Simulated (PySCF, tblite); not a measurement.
# C₄H₅BrCl₂Si: geometry, infrared bands and NMR shifts

Wanted: the infrared bands and NMR shifts of C₄H₅BrCl₂Si (`CC#C[Si@@H](Br)C(Cl)Cl`), by calculation.

Programs: tblite 0.8.0 and PySCF 2.14.0, with density-fitted response routines of our own. Each step states its level of theory. These are calculated values for one molecule in the gas phase, unless marked as measured. Atoms count from 0, in the outputs and in this text.

### Step 1. Starting geometry

13 atoms, charge 0, multiplicity 1; geometry from: force field or distance geometry start.

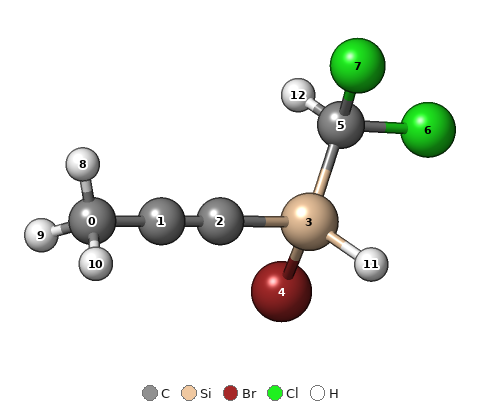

The starting geometry (carbon grey, silicon light orange, bromine red, chlorine green, hydrogen white), atoms numbered; sticks join atoms by distance.

### Step 2. Geometry optimisation with GFN2-xTB

Job settings and geometry (Å):

```
{"job": {"kind": "relax", "xc": "GFN2-xTB", "basis": "xTB"}, "charge": 0, "multiplicity": 1}
C     -3.008900     0.615300     0.316700
C     -1.661800     0.133500     0.078700
C     -0.532500    -0.279800    -0.097200
Si     1.204800    -0.904300    -0.409000
Br     1.364200    -1.220900    -2.599700
C      2.507600     0.262000     0.156900
Cl     4.132900    -0.424700    -0.120800
Cl     2.326300     0.616400     1.902000
H     -3.020300     1.398700     1.082000
H     -3.444900     1.033400    -0.597100
H     -3.673200    -0.194000     0.654100
H      1.340200    -2.253600     0.240200
H      2.461200     1.218600    -0.361300
```

Run with:

```sh
$ OMP_NUM_THREADS=1 python probes_run.py task.json out
```

The driver reads the jobs from task.json and runs them one after another.

Output:

```text
step      E/eV     max force
  0    -707.47421    2.843
  1    -707.57908    1.093
  2    -707.59371    1.755
  3    -707.60908    0.653
  4    -707.61567    0.267
  5    -707.62148    0.136
  6    -707.62427    0.145
  7    -707.62576    0.120
  8    -707.62680    0.086
  9    -707.62758    0.084
 10    -707.62851    0.084
 11    -707.62962    0.079
 12    -707.63052    0.058
 13    -707.63093    0.036
 14    -707.63111    0.035
 15    -707.63128    0.041
 16    -707.63158    0.045
 17    -707.63195    0.048
 18    -707.63223    0.032
 19    -707.63239    0.031
 20    -707.63254    0.031
 21    -707.63276    0.038
 22    -707.63308    0.056
 23    -707.63342    0.056
 24    -707.63370    0.042
 25    -707.63394    0.043
 26    -707.63423    0.045
 27    -707.63453    0.050
 28    -707.63479    0.042
 29    -707.63498    0.037
 30    -707.63519    0.039
 31    -707.63543    0.044
 32    -707.63567    0.040
 33    -707.63584    0.032
 34    -707.63597    0.034
 35    -707.63610    0.033
 36    -707.63624    0.032
 37    -707.63634    0.023
 38    -707.63640    0.022
 39    -707.63644    0.024
 40    -707.63650    0.025
 41    -707.63657    0.025
 42    -707.63663    0.022
 43    -707.63669    0.018
 44    -707.63676    0.021
 45    -707.63684    0.022
 46    -707.63691    0.021
 47    -707.63696    0.015
 48    -707.63699    0.017
 49    -707.63703    0.021
 50    -707.63708    0.023
 51    -707.63714    0.025
 52    -707.63720    0.021
 53    -707.63726    0.017
 54    -707.63731    0.022
 55    -707.63738    0.026
 56    -707.63745    0.027
 57    -707.63750    0.018
 58    -707.63753    0.012
 59    -707.63754    0.016
 60    -707.63757    0.019
 61    -707.63762    0.023
 62    -707.63769    0.030
 63    -707.63779    0.024
 64    -707.63786    0.019
 65    -707.63790    0.017
 66    -707.63794    0.021
 67    -707.63799    0.021
 68    -707.63804    0.015
 69    -707.63807    0.009
```

Along the way: (not every step is listed)

```
step  energy from step 0 (eV)  largest force (eV/Å)
   0                   0.0000                2.8427
   1                  -0.1049                1.0928
   2                  -0.1195                1.7551
   3                  -0.1349                0.6534
   4                  -0.1415                0.2673
   5                  -0.1473                0.1355
   6                  -0.1501                0.1453
   7                  -0.1516                0.1203
   8                  -0.1526                0.0859
  13                  -0.1567                0.0355
  18                  -0.1580                0.0320
  23                  -0.1592                0.0557
  28                  -0.1606                0.0422
  33                  -0.1616                0.0322
  38                  -0.1622                0.0217
  43                  -0.1625                0.0179
  48                  -0.1628                0.0172
  53                  -0.1630                0.0171
  58                  -0.1633                0.0119
  63                  -0.1636                0.0238
  64                  -0.1637                0.0192
  65                  -0.1637                0.0175
  66                  -0.1637                0.0209
  67                  -0.1638                0.0210
  68                  -0.1638                0.0154
  69                  -0.1639                0.0089
```

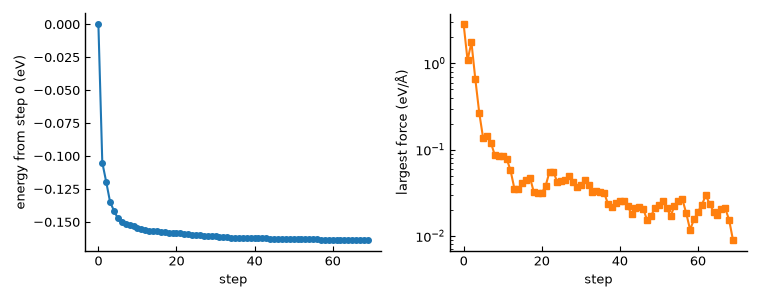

Energy and force, step by step.

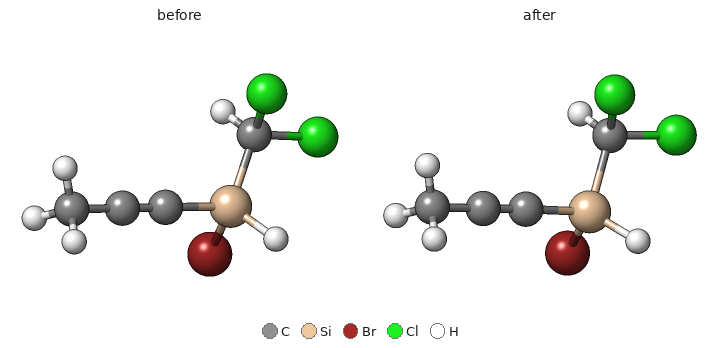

Before and after, at one scale.

Distances of close pairs at the start and the end, largest changes first:

```csv
bond,before (Å),after (Å),change (Å)
Si3–C5,1.838,1.920,+0.082
Si3–H11,1.503,1.450,-0.053
C2–Si3,1.872,1.832,-0.040
C0–C1,1.450,1.439,-0.012
C0–H10,1.100,1.090,-0.010
C5–Cl7,1.790,1.780,-0.010
C1–C2,1.215,1.207,-0.008
C0–H9,1.095,1.090,-0.006
```

The final coordinates are the input of the step that follows.

### Step 3. Harmonic vibrations with GFN2-xTB

Job settings and geometry (Å):

```
{"job": {"kind": "ir", "xc": "GFN2-xTB", "basis": "xTB"}, "charge": 0, "multiplicity": 1}
C     -2.951338     0.634660     0.342830
C     -1.636999     0.098885     0.107921
C     -0.529341    -0.341223    -0.082528
Si     1.137089    -1.017922    -0.430176
Br     1.379493    -1.177536    -2.631419
C      2.427393     0.279996     0.150326
Cl     4.065459    -0.411840     0.018158
Cl     2.096532     0.725293     1.841584
H     -2.903869     1.415635     1.101284
H     -3.346206     1.056969    -0.580808
H     -3.617301    -0.156553     0.686013
H      1.444821    -2.313318     0.144048
H      2.429880     1.207440    -0.421661
```

Output:

```text
mode    cm-1     km/mol
  1      22.9      1.03
  2      34.0      0.02
  3      41.6      0.18
  4      62.7      3.86
  5      86.5      3.07
  6     149.4      1.96
  7     178.5      7.02
  8     208.7     25.73
  9     222.7     31.45
 10     281.6      2.07
 11     320.2      3.26
 12     322.6      3.55
 13     423.1     26.46
 14     562.1     21.02
 15     607.0     64.00
 16     636.9    272.59
 17     653.7    182.65
 18     662.9     89.04
 19     787.9    103.10
 20    1007.8      6.65
 21    1009.3      5.78
 22    1124.4      5.29
 23    1132.8     11.65
 24    1157.1     37.44
 25    1378.0     10.22
 26    1433.1      9.85
 27    1433.2     10.41
 28    2313.6    364.24
 29    2371.0    159.67
 30    2944.5      5.80
 31    3009.7      7.68
 32    3010.2      6.93
 33    3014.6      6.95
```

The strongest bands and the atoms that carry them (share of the mass-weighted mode):

```
cm⁻¹  km/mol                        atoms
 607    64.0  C5 39 %, Si3 21 %, H11 17 %
 637   272.6           H11 47 %, Si3 35 %
 654   182.7            H11 52 %, C5 36 %
 663    89.0            C5 53 %, H11 31 %
 788   103.1  C5 64 %, H12 13 %, Si3 13 %
1157    37.4                     H12 94 %
2314   364.2             C1 53 %, C2 46 %
2371   159.7                     H11 97 %
```

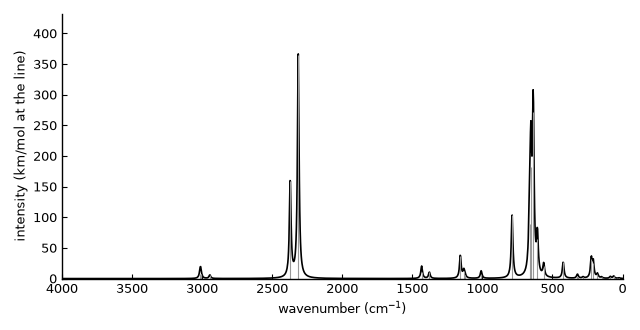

The infrared spectrum from these modes, unscaled. Lines are broadened to a width of 14 cm⁻¹ (Lorentzian).

### Step 4. Nuclear shieldings: PBE0/pcSseg-1

Same as in step 3 but for these lines:

```diff
@@ -1,2 +1,2 @@
-{"job": {"kind": "ir", "xc": "GFN2-xTB", "basis": "xTB"}, "charge": 0, "multiplicity": 1}
+{"job": {"kind": "nmr", "xc": "PBE0", "basis": "pcSseg-1"}, "charge": 0, "multiplicity": 1}
 C     -2.951338     0.634660     0.342830
```

Level: GIAO PBE0/pcSseg-1 NMR shielding, non-relativistic, gas phase.

Output:

```text
coarse grid: 59456 points
cycle   1  E = -3938.1575174617  dE = -2.956e-01  |g| = 8.263e-01  |ddm| = 3.901e+00
cycle   2  E = -3938.1192844997  dE =  3.823e-02  |g| = 7.088e-01  |ddm| = 1.277e+00
cycle   3  E = -3938.2133526334  dE = -9.407e-02  |g| = 2.527e-01  |ddm| = 9.149e-01
cycle   4  E = -3938.2288790138  dE = -1.553e-02  |g| = 5.862e-02  |ddm| = 2.644e-01
cycle   5  E = -3938.2295501563  dE = -6.711e-04  |g| = 1.497e-02  |ddm| = 6.423e-02
cycle   6  E = -3938.2295869911  dE = -3.683e-05  |g| = 9.094e-03  |ddm| = 1.926e-02
cycle   7  E = -3938.2296077239  dE = -2.073e-05  |g| = 1.764e-03  |ddm| = 7.816e-03
cycle   8  E = -3938.2296084934  dE = -7.696e-07  |g| = 3.535e-04  |ddm| = 2.264e-03
final grid: 120184 points
cycle   9  E = -3938.2296137548  dE = -9.120e-09  |g| = 3.674e-04  |ddm| = 1.605e-03
cycle  10  E = -3938.2296137465  dE =  8.245e-09  |g| = 4.113e-04  |ddm| = 8.757e-04
cycle  11  E = -3938.2296137862  dE = -3.972e-08  |g| = 6.564e-05  |ddm| = 4.726e-04
cycle  12  E = -3938.2296137873  dE = -1.035e-09  |g| = 1.057e-05  |ddm| = 5.136e-05
cycle  13  E = -3938.2296137873  dE = -3.820e-11  |g| = 3.288e-06  |ddm| = 1.451e-05
converged SCF energy = -3938.2296137873

GIAO shielding tensors (ppm)
atom      isotropic    diamagn.    paramagn.     s11        s22        s33       span
  0 C      181.087     251.694     -70.607    172.196    172.453    198.612     26.416
  1 C       68.270     273.533    -205.263    -27.152    -23.041    255.005    282.157
  2 C      105.050     257.765    -152.715     16.591     27.517    271.042    254.451
  3 Si     376.910     877.887    -500.977    357.562    370.710    402.457     44.896
  4 Br    2611.550    3124.680    -513.131   2404.120   2563.429   2867.100    462.980
  5 C      111.268     250.201    -138.932     65.816    129.824    138.165     72.349
  6 Cl     732.998    1143.417    -410.419    456.285    727.528   1015.180    558.895
  7 Cl     729.936    1146.731    -416.795    432.987    746.034   1010.785    577.798
  8 H       29.522      28.866       0.657     24.137     28.181     36.247     12.110
  9 H       29.538      27.680       1.858     24.264     27.996     36.356     12.092
 10 H       29.534      26.611       2.924     24.411     27.600     36.592     12.180
 11 H       26.579      26.776      -0.198     23.558     24.349     31.829      8.271
 12 H       26.164      29.292      -3.128     22.221     26.697     29.574      7.353
```

Wall time 91 s (1 thread of Arm Neoverse N1, shared host); peak memory 0.9 GiB.

Shifts follow as δ = σ(reference) − σ, with reference shieldings (ppm) from runs at the same level and on the same kind of geometry: ¹H TMS 31.72, ¹³C TMS 186.9, ²⁹Si TMS 349.2, ³⁵Cl HCl 950, ⁷⁹Br HBr 2622. The references are single molecules in the gas phase. Atoms listed in one row are averaged.

```csv
atoms,environment,σ (ppm),δ (ppm),δ scaled to CDCl3
C1,alkyne carbon,68.3,118.7,113.9
C2,alkyne carbon,105.0,81.9,78.0
C5,sp3 CH bonded to 2 Cl and Si,111.3,75.7,71.9
C0,propargylic methyl carbon,181.1,5.8,3.8
H12,hydrogen on an sp3 CH bonded to 2 Cl and Si,26.16,5.55,5.34
H11,"hydrogen on a silicon bonded to 2 C, Br",26.58,5.14,–
"H8, H9, H10",hydrogen on a propargylic methyl carbon,29.53,2.19,2.17
Si3,"silicon bonded to 2 C, Br, H",376.9,-27.8,–
Br4,bromine bonded to Si,2612,10,–
Cl7,chlorine bonded to C,730,220,–
Cl6,chlorine bonded to C,733,217,–
```

The scaled column applies a straight-line fit of computed shieldings to shifts measured in CDCl3, with any fitted terms for Cl, Br or S neighbours (root-mean-square error 0.16 ppm for H, 1.9 ppm for C).

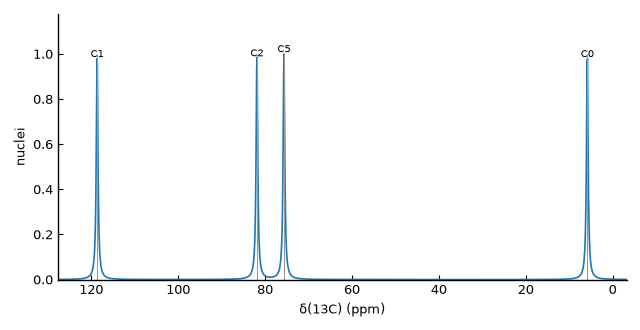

¹³C lines at the computed shifts, without couplings. Lines are broadened to a width of 0.45 ppm (Lorentzian).

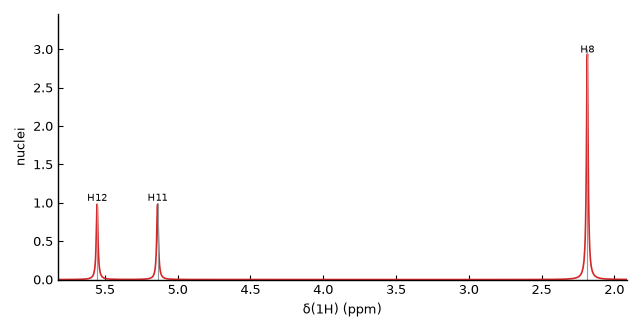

¹H lines at the computed shifts, without couplings. Lines are broadened to a width of 0.01 ppm (Lorentzian).

Charges from the same density, by scheme (e):

```
atoms  Mulliken    IAO  Hirshfeld  ESP fit
   C0     -0.16  -0.44      -0.09    -0.52
   C1     -0.11   0.05       0.00     0.17
   C2     -0.42  -0.41      -0.20    -0.26
  Si3      0.96   0.90       0.34     0.20
  Br4     -0.35  -0.25      -0.10    -0.10
   C5     -0.47  -0.38      -0.06    -0.43
  Cl6     -0.07  -0.06      -0.05    -0.03
  Cl7     -0.07  -0.06      -0.05     0.00
```

IAO charges:

C0 -0.44; C1 0.05; C2 -0.41; Si3 0.90; Br4 -0.25; C5 -0.38; Cl6 -0.06; Cl7 -0.06; H8 0.18; H9 0.18; H10 0.18; H11 -0.09; H12 0.19

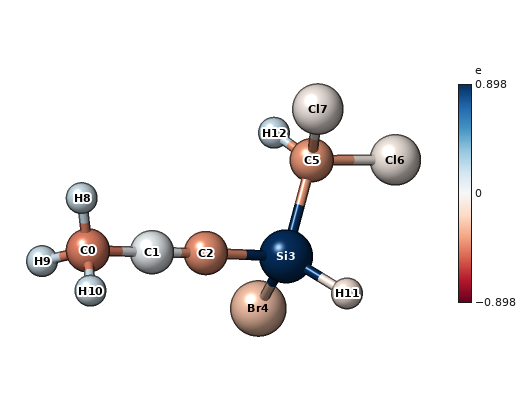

IAO charges, as colours on the atoms.

Mayer bond orders: C0–C1 1.19, C1–C2 2.53, C2–Si3 1.01, Si3–Br4 0.94, Si3–C5 0.75, C5–Cl6 0.99, C5–Cl7 0.99.

The fields below are evaluated on a grid from the run's orbitals.

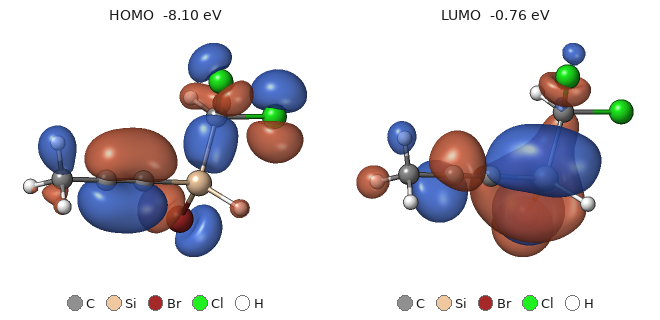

Frontier orbitals at PBE0/pcSseg-1; each surface holds 70 % of the orbital's density, blue and red mark the sign.

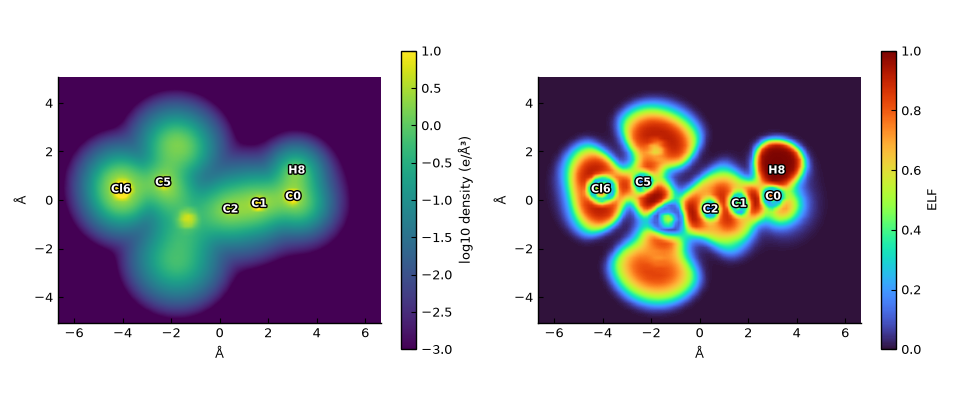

Density (left) and ELF (right) in a plane through or near 6 of the atoms.

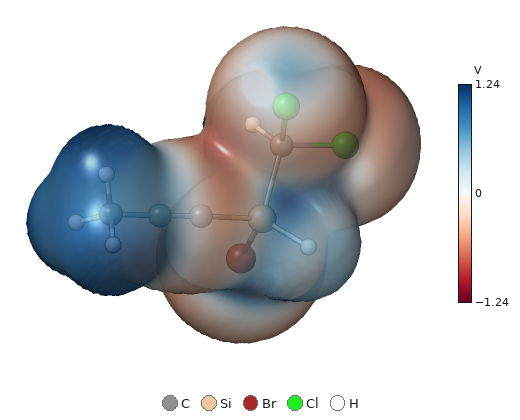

Electrostatic potential on the surface of density 0.002 e/bohr³; red is low, blue high. It runs from -0.61 V near C2 to 1.24 V near H12.

### Step 5. Results

```
                                                              quantity                       value
                             strongest single infrared mode (GFN2-xTB)       2314 cm⁻¹, 364 km/mol
                                          zero-point energy (GFN2-xTB)               46.6 kcal/mol
                                ¹³C shifts against TMS (PBE0/pcSseg-1)  118.7, 81.9, 75.7, 5.8 ppm
¹H shifts against TMS (PBE0/pcSseg-1, means over atoms taken as alike)        5.55, 5.14, 2.19 ppm
                               ²⁹Si shifts against TMS (PBE0/pcSseg-1)                   -27.8 ppm
                               ⁷⁹Br shifts against HBr (PBE0/pcSseg-1)                      10 ppm
                               ³⁵Cl shifts against HCl (PBE0/pcSseg-1)                220, 217 ppm
                                 surface potential, least and greatest          -0.61 V and 1.24 V
```

Relaxing lowered the energy by 0.164 eV in 69 steps; the close pair that moved most is Si3–C5, from 1.838 to 1.920 Å. All 33 modes are real, so the xTB geometry is a minimum. The strongest single mode, at 2314 cm⁻¹, moves mainly C1 and C2. GFN2-xTB is a fitted tight-binding method: band positions and strengths are rough. Its intensities can rank the bands wrongly. C5 stands next to heavy halogen, whose spin-orbit shielding this run leaves out, so the computed shift lies too far downfield, most of all for carbon beside Br or I. H12 (hydrogen on an sp3 CH bonded to 2 Cl and Si) lies farthest downfield among hydrogen, at 5.55 ppm; its carbon carries Cl, an electronegative neighbour. By nearest atom (PBE0/pcSseg-1), the HOMO sits on C1, C2 about 24 % each; Cl6 15 % and the LUMO on Si3 23 %; C1 19 %. Spin-orbit coupling is left out, which matters for shieldings and couplings at and beside the heavy atoms.
